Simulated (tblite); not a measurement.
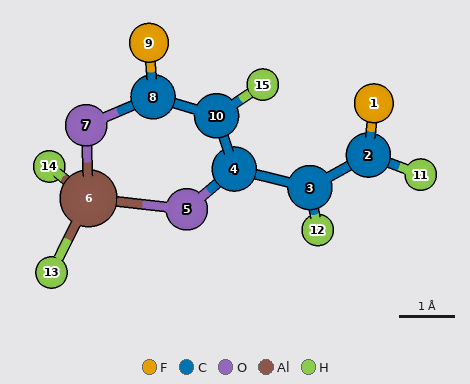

Fig. 1: The structure as given in the input (ball-and-stick view, seen at a tilt; atoms are numbered from 1 in the order of the input). Sticks mark near contacts. Bond lengths as drawn: Al–H 1.60 Å, Al–O 1.85 Å, C–C 1.30 to 1.50 Å, C–F 1.32 to 1.38 Å, C–H 1.10 to 1.12 Å and C–O 1.29 to 1.39 Å.

**Geometry relaxation of C5H5AlF2O2 (part 1 of 2)**

- system: C5H5AlF2O2
- method: GFN2-xTB geometry optimisation, gas phase (tblite 0.8.0)

It belongs to a series of runs on one base structure; here: H on C replaced by F.

## Input
```
{"job": {"kind": "relax", "xc": "GFN2-xTB", "basis": "xTB"}, "charge": 0, "multiplicity": 1}
F      2.360600     1.951000     0.295800
C      2.680500     0.697300     0.038300
C      1.892200    -0.327900    -0.112700
C      0.400100    -0.245300    -0.060800
O     -0.130600    -1.402600    -0.242800
Al    -1.967000    -1.597300    -0.227400
O     -2.592200     0.113400     0.114200
C     -1.630300     1.099000     0.274900
F     -2.133000     2.354100     0.526500
C     -0.346200     0.940500     0.202300
H      3.765700     0.480200    -0.030200
H      2.371000    -1.295600    -0.313300
H     -2.461000    -2.657900     0.865700
H     -2.444200    -1.986100    -1.708600
H      0.230000     1.885100     0.356200
```

The first line tells a small driver script what to run in tblite; the rest is the geometry in Å.

Hardware: 1 CPU thread, shared host.

Run as:
```bash
OMP_NUM_THREADS=1 python <driver script> task.json out
```

## Output
```
step      E/eV     max force
  0    -869.56444    7.233
  1    -870.13294    3.908
  2    -870.37272    1.646
  3    -870.51478    1.524
  4    -870.60732    1.049
  5    -870.66985    0.601
  6    -870.69514    0.551
  7    -870.71868    0.400
  8    -870.73169    0.316
  9    -870.73924    0.292
 10    -870.74535    0.231
 11    -870.75001    0.153
 12    -870.75366    0.198
 13    -870.75675    0.192
 14    -870.75930    0.159
 15    -870.76106    0.125
 16    -870.76242    0.099
 17    -870.76362    0.090
 18    -870.76459    0.084
 19    -870.76535    0.062
 20    -870.76602    0.068
 21    -870.76667    0.076
 22    -870.76721    0.052
 23    -870.76755    0.050
 24    -870.76778    0.037
 25    -870.76795    0.029
 26    -870.76809    0.027
 27    -870.76821    0.030
 28    -870.76832    0.034
 29    -870.76845    0.036
 30    -870.76863    0.039
 31    -870.76879    0.031
 32    -870.76888    0.020
 33    -870.76893    0.017
 34    -870.76897    0.018
 35    -870.76902    0.019
 36    -870.76907    0.021
 37    -870.76912    0.022
 38    -870.76915    0.014
 39    -870.76918    0.016
 40    -870.76920    0.014
 41    -870.76921    0.010
 42    -870.76923    0.010
```

## Trajectory as extended XYZ (Å, eV, eV/Å), 32 of the 43 frames kept, from step=0 to step=42
```
15
Properties=species:S:1:pos:R:3:forces:R:3 step=0 energy=-869.56444
F     2.3606    1.9510    0.2958    0.1490  -0.0450  -0.0540
C     2.6805    0.6973    0.0383    2.4940   0.5670   0.1230
C     1.8922   -0.3279   -0.1127   -2.1530  -0.5660  -0.1790
C     0.4001   -0.2453   -0.0608    0.4480  -1.4930  -0.0540
O    -0.1306   -1.4026   -0.2428   -0.9560   1.1880   0.2500
Al   -1.9670   -1.5973   -0.2274   -1.5020  -0.9550  -0.3950
O    -2.5922    0.1134    0.1142    3.6600   2.6490   0.5080
C    -1.6303    1.0990    0.2749   -6.9630  -1.9480  -0.1920
F    -2.1330    2.3541    0.5265    0.4060  -1.6090  -0.2980
C    -0.3462    0.9405    0.2023    5.0330   0.9490  -0.0660
H     3.7657    0.4802   -0.0302   -0.4680   0.8010   0.1420
H     2.3710   -1.2956   -0.3133   -0.6860   0.4530   0.1130
H    -2.4610   -2.6579    0.8657    0.4860   0.5690  -0.1050
H    -2.4442   -1.9861   -1.7086    0.4450   0.3280   0.3500
H     0.2300    1.8851    0.3562   -0.3930  -0.8860  -0.1420
15
Properties=species:S:1:pos:R:3:forces:R:3 step=1 energy=-870.13294
F     2.3627    1.9504    0.2950    0.3170   0.0720  -0.0280
C     2.7161    0.7054    0.0400   -1.0410  -1.4610  -0.1510
C     1.8614   -0.3359   -0.1153    1.1370   1.4150   0.1150
C     0.4065   -0.2667   -0.0615    0.3450   1.6490   0.4530
O    -0.1442   -1.3856   -0.2392   -2.2070  -0.6810  -0.0150
Al   -1.9885   -1.6110   -0.2330   -0.4090  -1.2720  -0.4500
O    -2.5399    0.1513    0.1214   -0.2940  -0.4400   0.0110
C    -1.7298    1.0712    0.2721    3.9030  -0.0910  -0.1750
F    -2.1272    2.3311    0.5222   -0.4340  -0.6280  -0.0960
C    -0.2743    0.9541    0.2013   -2.2000  -0.7890  -0.1200
H     3.7590    0.4916   -0.0281    0.6230   0.5050   0.0620
H     2.3612   -1.2891   -0.3117   -0.6330   0.2750   0.0720
H    -2.4541   -2.6498    0.8642    0.2410   0.5920  -0.0050
H    -2.4378   -1.9815   -1.7036    0.1810   0.4120   0.2610
H     0.2244    1.8724    0.3542    0.4680   0.4420   0.0640
15
Properties=species:S:1:pos:R:3:forces:R:3 step=3 energy=-870.51478
F     2.3752    1.9460    0.2926    0.2540  -0.0540  -0.0360
C     2.7142    0.6895    0.0402    0.2030   0.1160   0.0530
C     1.8674   -0.3177   -0.1157   -0.4160   0.0340   0.0040
C     0.4046   -0.2492   -0.0523   -0.4620  -0.2770   0.0190
O    -0.2034   -1.3756   -0.2342   -0.5950   0.7840   0.2050
Al   -2.0079   -1.6539   -0.2488   -0.2770  -0.3670  -0.1720
O    -2.5225    0.1551    0.1250    0.4900  -0.3570  -0.0220
C    -1.6627    1.0513    0.2651   -0.7630  -0.1840  -0.0080
F    -2.1360    2.3012    0.5172    0.0550  -0.5890  -0.1130
C    -0.3015    0.9467    0.1992    1.5010   0.2650  -0.0150
H     3.7739    0.5120   -0.0253    0.2690   0.3510   0.0470
H     2.3363   -1.2769   -0.3087   -0.4300   0.0190   0.0080
H    -2.4447   -2.6288    0.8649    0.1130   0.2600   0.1680
H    -2.4308   -1.9670   -1.6954    0.0470   0.2020  -0.0960
H     0.2335    1.8754    0.3544    0.0100  -0.2010  -0.0420
15
Properties=species:S:1:pos:R:3:forces:R:3 step=4 energy=-870.60732
F     2.3853    1.9432    0.2909    0.1900   0.0450  -0.0040
C     2.7172    0.6841    0.0412    0.4650   0.4040   0.0690
C     1.8623   -0.3087   -0.1158   -0.6280  -0.4220  -0.0250
C     0.3956   -0.2464   -0.0478   -0.1660  -0.3340  -0.0670
O    -0.2407   -1.3571   -0.2282   -0.2800   0.6080   0.1670
Al   -2.0218   -1.6796   -0.2589   -0.0190   0.0510  -0.0160
O    -2.5053    0.1505    0.1262    0.2590  -0.6920  -0.0980
C    -1.6487    1.0390    0.2619   -0.7620  -0.0350   0.0390
F    -2.1388    2.2770    0.5129    0.0730  -0.2860  -0.0620
C    -0.2848    0.9483    0.1979    0.9990   0.3180   0.0330
H     3.7854    0.5275   -0.0232    0.0670   0.2170   0.0320
H     2.3173   -1.2712   -0.3072   -0.3200  -0.0830  -0.0190
H    -2.4384   -2.6148    0.8683    0.0050   0.0680   0.2890
H    -2.4267   -1.9569   -1.6936   -0.0680   0.0920  -0.3310
H     0.2376    1.8729    0.3537    0.1860   0.0480  -0.0050
15
Properties=species:S:1:pos:R:3:forces:R:3 step=5 energy=-870.66985
F     2.3982    1.9424    0.2894    0.1250   0.1750   0.0330
C     2.7273    0.6848    0.0430   -0.2330  -0.2000  -0.0490
C     1.8480   -0.3077   -0.1162    0.1450   0.1100   0.0830
C     0.3878   -0.2457   -0.0444    0.0020  -0.2170  -0.0940
O    -0.2830   -1.3328   -0.2202    0.0590   0.2680   0.0900
Al   -2.0338   -1.7022   -0.2684    0.1160   0.3470   0.0950
O    -2.4878    0.1304    0.1250    0.3360  -0.4730  -0.0800
C    -1.6385    1.0281    0.2595   -0.5180  -0.3050  -0.0050
F    -2.1411    2.2507    0.5080   -0.0140   0.0120  -0.0070
C    -0.2622    0.9536    0.1973    0.0070   0.3210   0.0810
H     3.7971    0.5458   -0.0207    0.0320   0.0440   0.0050
H     2.2937   -1.2675   -0.3062   -0.1660  -0.2790  -0.0610
H    -2.4328   -2.6007    0.8773   -0.0770  -0.0850   0.3590
H    -2.4247   -1.9458   -1.6989   -0.1490  -0.0030  -0.4800
H     0.2474    1.8747    0.3534    0.3340   0.2860   0.0310
15
Properties=species:S:1:pos:R:3:forces:R:3 step=7 energy=-870.71868
F     2.4129    1.9476    0.2895    0.0450   0.0130   0.0070
C     2.7271    0.6814    0.0428   -0.0450  -0.0440  -0.0250
C     1.8441   -0.3078   -0.1137    0.1240  -0.0200   0.0290
C     0.3825   -0.2437   -0.0442    0.1290   0.3750   0.0510
O    -0.3078   -1.3094   -0.2117    0.2690  -0.1590  -0.0190
Al   -2.0378   -1.7026   -0.2711   -0.0610   0.0700  -0.0180
O    -2.4648    0.0925    0.1203    0.0780  -0.1310  -0.0130
C    -1.6424    1.0107    0.2581    0.2960  -0.0160   0.0110
F    -2.1459    2.2334    0.5044   -0.2190  -0.0640  -0.0090
C    -0.2525    0.9680    0.2002   -0.3740   0.1320   0.0520
H     3.8040    0.5592   -0.0189   -0.1360  -0.0760  -0.0100
H     2.2700   -1.2775   -0.3083   -0.0800  -0.1840  -0.0370
H    -2.4326   -2.5947    0.9000   -0.0410  -0.0010   0.1760
H    -2.4302   -1.9383   -1.7241   -0.0840   0.0090  -0.2000
H     0.2690    1.8892    0.3547    0.0990   0.0970   0.0030
15
Properties=species:S:1:pos:R:3:forces:R:3 step=8 energy=-870.73169
F     2.4176    1.9496    0.2899    0.0120  -0.0520  -0.0060
C     2.7264    0.6810    0.0422   -0.0100  -0.0230  -0.0120
C     1.8452   -0.3098   -0.1123    0.0680   0.0090   0.0070
C     0.3834   -0.2366   -0.0437    0.0520   0.2420   0.0630
O    -0.3045   -1.3060   -0.2098    0.3090  -0.0640  -0.0180
Al   -2.0391   -1.6979   -0.2712   -0.0940  -0.1000  -0.0730
O    -2.4567    0.0783    0.1184    0.0650   0.0660   0.0250
C    -1.6426    1.0058    0.2583    0.2260   0.0780   0.0210
F    -2.1516    2.2288    0.5035   -0.2640  -0.1420  -0.0170
C    -0.2557    0.9762    0.2025   -0.1150   0.0370   0.0180
H     3.8019    0.5601   -0.0187   -0.0780  -0.0970  -0.0160
H     2.2627   -1.2856   -0.3099   -0.0910  -0.0710  -0.0090
H    -2.4341   -2.5944    0.9109   -0.0070   0.0710   0.0630
H    -2.4343   -1.9369   -1.7370   -0.0400   0.0300  -0.0410
H     0.2770    1.8954    0.3551   -0.0340   0.0150  -0.0060
15
Properties=species:S:1:pos:R:3:forces:R:3 step=9 energy=-870.73924
F     2.4205    1.9499    0.2900   -0.0120  -0.0620  -0.0090
C     2.7259    0.6806    0.0417    0.0290  -0.0220  -0.0040
C     1.8467   -0.3111   -0.1113   -0.0050   0.0370  -0.0020
C     0.3845   -0.2293   -0.0426    0.0580   0.0340   0.0410
O    -0.2963   -1.3043   -0.2089    0.2190  -0.0050  -0.0150
Al   -2.0412   -1.6967   -0.2724   -0.0360  -0.1400  -0.0800
O    -2.4505    0.0713    0.1177    0.0780   0.1270   0.0340
C    -1.6408    1.0045    0.2589    0.0470   0.0820   0.0200
F    -2.1597    2.2236    0.5027   -0.2580  -0.1370  -0.0140
C    -0.2580    0.9817    0.2041    0.0900   0.0520   0.0100
H     3.7994    0.5588   -0.0190   -0.0070  -0.1020  -0.0210
H     2.2569   -1.2916   -0.3111   -0.0980   0.0080   0.0110
H    -2.4352   -2.5931    0.9183    0.0090   0.1060  -0.0050
H    -2.4375   -1.9355   -1.7453   -0.0180   0.0370   0.0420
H     0.2810    1.8993    0.3552   -0.0970  -0.0140  -0.0070
15
Properties=species:S:1:pos:R:3:forces:R:3 step=11 energy=-870.75001
F     2.4246    1.9473    0.2896   -0.0190  -0.0340  -0.0040
C     2.7276    0.6783    0.0408    0.0710  -0.0120   0.0040
C     1.8480   -0.3106   -0.1101   -0.0330   0.0310  -0.0050
C     0.3890   -0.2186   -0.0388   -0.0010  -0.1380  -0.0020
O    -0.2789   -1.3013   -0.2081   -0.0320   0.0060  -0.0170
Al   -2.0442   -1.7024   -0.2785    0.1510  -0.0140  -0.0170
O    -2.4363    0.0645    0.1181    0.0500  -0.0130  -0.0010
C    -1.6358    1.0054    0.2605   -0.1330   0.0210   0.0070
F    -2.1855    2.2089    0.5008   -0.1520  -0.0070   0.0090
C    -0.2560    0.9916    0.2068    0.1210   0.0010   0.0030
H     3.7977    0.5521   -0.0205    0.0980  -0.0940  -0.0270
H     2.2413   -1.2986   -0.3118   -0.0600   0.0680   0.0230
H    -2.4359   -2.5843    0.9290    0.0140   0.1040  -0.0710
H    -2.4430   -1.9311   -1.7552   -0.0080   0.0170   0.0890
H     0.2831    1.9067    0.3554   -0.0680   0.0630   0.0100
15
Properties=species:S:1:pos:R:3:forces:R:3 step=12 energy=-870.75366
F     2.4258    1.9452    0.2893    0.0050  -0.0170  -0.0010
C     2.7300    0.6769    0.0406    0.0630  -0.0180   0.0020
C     1.8480   -0.3094   -0.1099   -0.0110   0.0210   0.0020
C     0.3910   -0.2168   -0.0370   -0.0380  -0.0680  -0.0090
O    -0.2737   -1.3007   -0.2084   -0.0970  -0.0180  -0.0180
Al   -2.0419   -1.7059   -0.2816    0.1900   0.0530   0.0160
O    -2.4299    0.0619    0.1183    0.0220  -0.0880  -0.0190
C    -1.6349    1.0066    0.2613   -0.1040  -0.0150  -0.0010
F    -2.1997    2.2027    0.5003   -0.0730   0.0330   0.0130
C    -0.2534    0.9948    0.2078   -0.0020  -0.0110   0.0090
H     3.7996    0.5472   -0.0217    0.0990  -0.0770  -0.0240
H     2.2336   -1.2992   -0.3114   -0.0190   0.0410   0.0150
H    -2.4356   -2.5778    0.9310    0.0110   0.0830  -0.0720
H    -2.4452   -1.9287   -1.7562   -0.0090   0.0050   0.0740
H     0.2820    1.9111    0.3558   -0.0360   0.0770   0.0140
15
Properties=species:S:1:pos:R:3:forces:R:3 step=14 energy=-870.75930
F     2.4283    1.9408    0.2888    0.0760  -0.0070   0.0000
C     2.7370    0.6735    0.0402    0.0180  -0.0350  -0.0050
C     1.8476   -0.3064   -0.1093    0.0000  -0.0010   0.0140
C     0.3914   -0.2152   -0.0347   -0.0440   0.1100  -0.0050
O    -0.2696   -1.3012   -0.2100   -0.0420   0.0130  -0.0070
Al   -2.0281   -1.7084   -0.2854    0.1030   0.0550   0.0210
O    -2.4201    0.0543    0.1177   -0.0370  -0.0870  -0.0250
C    -1.6379    1.0078    0.2624   -0.0160  -0.0540  -0.0070
F    -2.2242    2.1948    0.5002    0.0510   0.0060   0.0020
C    -0.2521    0.9990    0.2099   -0.1570   0.0120   0.0190
H     3.8072    0.5354   -0.0250    0.0260  -0.0260  -0.0120
H     2.2222   -1.2984   -0.3101    0.0400  -0.0220  -0.0020
H    -2.4345   -2.5636    0.9294    0.0100   0.0360  -0.0330
H    -2.4488   -1.9251   -1.7528   -0.0020  -0.0060   0.0340
H     0.2774    1.9207    0.3569   -0.0260   0.0060   0.0070
15
Properties=species:S:1:pos:R:3:forces:R:3 step=15 energy=-870.76106
F     2.4306    1.9392    0.2886    0.0960  -0.0110  -0.0020
C     2.7399    0.6718    0.0400    0.0020  -0.0340  -0.0060
C     1.8471   -0.3055   -0.1088   -0.0060  -0.0070   0.0120
C     0.3901   -0.2133   -0.0343   -0.0120   0.1240  -0.0020
O    -0.2692   -1.3009   -0.2108    0.0220   0.0540   0.0000
Al   -2.0204   -1.7074   -0.2858    0.0220   0.0070   0.0010
O    -2.4182    0.0502    0.1169   -0.0620  -0.0350  -0.0150
C    -1.6408    1.0070    0.2626   -0.0060  -0.0500  -0.0060
F    -2.2305    2.1931    0.5003    0.0600  -0.0240  -0.0040
C    -0.2546    1.0005    0.2110   -0.1200   0.0190   0.0140
H     3.8106    0.5305   -0.0264   -0.0100  -0.0110  -0.0060
H     2.2201   -1.2983   -0.3097    0.0350  -0.0230  -0.0030
H    -2.4339   -2.5582    0.9274    0.0120   0.0210  -0.0100
H    -2.4498   -1.9243   -1.7502    0.0050  -0.0030   0.0210
H     0.2747    1.9237    0.3575   -0.0410  -0.0270   0.0040
15
Properties=species:S:1:pos:R:3:forces:R:3 step=16 energy=-870.76242
F     2.4341    1.9378    0.2884    0.0980  -0.0130  -0.0030
C     2.7421    0.6699    0.0398   -0.0020  -0.0230  -0.0040
C     1.8466   -0.3051   -0.1083   -0.0040  -0.0060   0.0060
C     0.3890   -0.2101   -0.0342    0.0210   0.0890   0.0010
O    -0.2683   -1.2995   -0.2114    0.0580   0.0770   0.0030
Al   -2.0142   -1.7064   -0.2860   -0.0390  -0.0350  -0.0160
O    -2.4182    0.0466    0.1160   -0.0760   0.0130  -0.0050
C    -1.6439    1.0054    0.2626   -0.0150  -0.0370  -0.0040
F    -2.2337    2.1916    0.5003    0.0420  -0.0380  -0.0050
C    -0.2582    1.0020    0.2121   -0.0440   0.0120   0.0030
H     3.8129    0.5267   -0.0276   -0.0260  -0.0080  -0.0030
H     2.2193   -1.2985   -0.3094    0.0150  -0.0080   0.0010
H    -2.4333   -2.5540    0.9257    0.0140   0.0090   0.0100
H    -2.4505   -1.9239   -1.7478    0.0110  -0.0010   0.0100
H     0.2718    1.9253    0.3579   -0.0520  -0.0310   0.0060
15
Properties=species:S:1:pos:R:3:forces:R:3 step=18 energy=-870.76459
F     2.4455    1.9351    0.2880    0.0600   0.0070   0.0000
C     2.7458    0.6659    0.0391    0.0190   0.0120   0.0020
C     1.8458   -0.3044   -0.1071    0.0170   0.0120  -0.0050
C     0.3890   -0.2011   -0.0339    0.0460  -0.0300   0.0010
O    -0.2647   -1.2929   -0.2121    0.0150   0.0370  -0.0090
Al   -2.0068   -1.7070   -0.2875   -0.0550  -0.0410  -0.0160
O    -2.4220    0.0411    0.1143   -0.0680   0.0490   0.0020
C    -1.6498    1.0007    0.2624   -0.0290  -0.0080  -0.0040
F    -2.2377    2.1869    0.5002   -0.0160  -0.0160   0.0030
C    -0.2651    1.0051    0.2138    0.0630  -0.0120  -0.0130
H     3.8155    0.5201   -0.0297   -0.0020  -0.0260  -0.0040
H     2.2177   -1.2992   -0.3087   -0.0260   0.0190   0.0090
H    -2.4314   -2.5467    0.9244    0.0130  -0.0160   0.0390
H    -2.4511   -1.9230   -1.7444    0.0110  -0.0060  -0.0230
H     0.2647    1.9274    0.3593   -0.0500   0.0200   0.0180
15
Properties=species:S:1:pos:R:3:forces:R:3 step=19 energy=-870.76535
F     2.4516    1.9342    0.2878    0.0370   0.0230   0.0040
C     2.7478    0.6644    0.0389    0.0290   0.0230   0.0030
C     1.8461   -0.3038   -0.1067    0.0240   0.0190  -0.0050
C     0.3903   -0.1976   -0.0336    0.0260  -0.0530   0.0000
O    -0.2631   -1.2894   -0.2126   -0.0260  -0.0060  -0.0160
Al   -2.0055   -1.7085   -0.2886   -0.0280  -0.0110  -0.0010
O    -2.4249    0.0398    0.1136   -0.0450   0.0350  -0.0020
C    -1.6521    0.9985    0.2622   -0.0160   0.0020  -0.0060
F    -2.2399    2.1842    0.5001   -0.0250   0.0040   0.0080
C    -0.2667    1.0061    0.2142    0.0490  -0.0160  -0.0130
H     3.8164    0.5170   -0.0305    0.0230  -0.0360  -0.0060
H     2.2161   -1.2992   -0.3083   -0.0280   0.0150   0.0070
H    -2.4303   -2.5440    0.9251    0.0110  -0.0270   0.0430
H    -2.4511   -1.9227   -1.7439    0.0070  -0.0130  -0.0380
H     0.2609    1.9288    0.3603   -0.0390   0.0430   0.0220
15
Properties=species:S:1:pos:R:3:forces:R:3 step=20 energy=-870.76602
F     2.4579    1.9339    0.2877    0.0200   0.0330   0.0060
C     2.7501    0.6636    0.0388    0.0320   0.0240   0.0030
C     1.8467   -0.3028   -0.1065    0.0210   0.0210  -0.0030
C     0.3918   -0.1953   -0.0333   -0.0060  -0.0460  -0.0030
O    -0.2623   -1.2865   -0.2133   -0.0520  -0.0390  -0.0210
Al   -2.0048   -1.7101   -0.2896   -0.0040   0.0180   0.0140
O    -2.4282    0.0393    0.1130   -0.0140   0.0130  -0.0080
C    -1.6540    0.9966    0.2619    0.0020   0.0100  -0.0060
F    -2.2425    2.1818    0.5002   -0.0210   0.0190   0.0110
C    -0.2675    1.0067    0.2143    0.0090  -0.0140  -0.0080
H     3.8178    0.5135   -0.0314    0.0430  -0.0400  -0.0060
H     2.2140   -1.2989   -0.3078   -0.0180   0.0050   0.0040
H    -2.4290   -2.5421    0.9266    0.0100  -0.0320   0.0400
H    -2.4510   -1.9226   -1.7441    0.0040  -0.0190  -0.0440
H     0.2567    1.9310    0.3616   -0.0290   0.0470   0.0220
15
Properties=species:S:1:pos:R:3:forces:R:3 step=22 energy=-870.76721
F     2.4704    1.9350    0.2879    0.0080   0.0160   0.0020
C     2.7560    0.6632    0.0387    0.0140   0.0000  -0.0010
C     1.8487   -0.3000   -0.1061   -0.0100   0.0130   0.0060
C     0.3935   -0.1934   -0.0331   -0.0480   0.0070  -0.0080
O    -0.2631   -1.2834   -0.2159   -0.0280  -0.0380  -0.0140
Al   -2.0041   -1.7118   -0.2905   -0.0020   0.0300   0.0190
O    -2.4350    0.0395    0.1114    0.0440  -0.0160  -0.0160
C    -1.6576    0.9939    0.2609    0.0190   0.0240  -0.0040
F    -2.2475    2.1788    0.5010    0.0040   0.0230   0.0100
C    -0.2692    1.0072    0.2141   -0.0520   0.0050   0.0050
H     3.8226    0.5049   -0.0334    0.0350  -0.0220  -0.0020
H     2.2101   -1.2981   -0.3066    0.0080   0.0000  -0.0010
H    -2.4261   -2.5407    0.9312    0.0140  -0.0240   0.0150
H    -2.4503   -1.9238   -1.7467    0.0060  -0.0220  -0.0220
H     0.2472    1.9366    0.3652   -0.0130   0.0030   0.0120
```

Cost: the GFN2-xTB geometry optimisation behind this (15 atoms in its input) took 0.28 s on one thread of Arm Neoverse V2, with a peak memory of 0.18 GiB. The machine was shared with other jobs, which can slow a run.
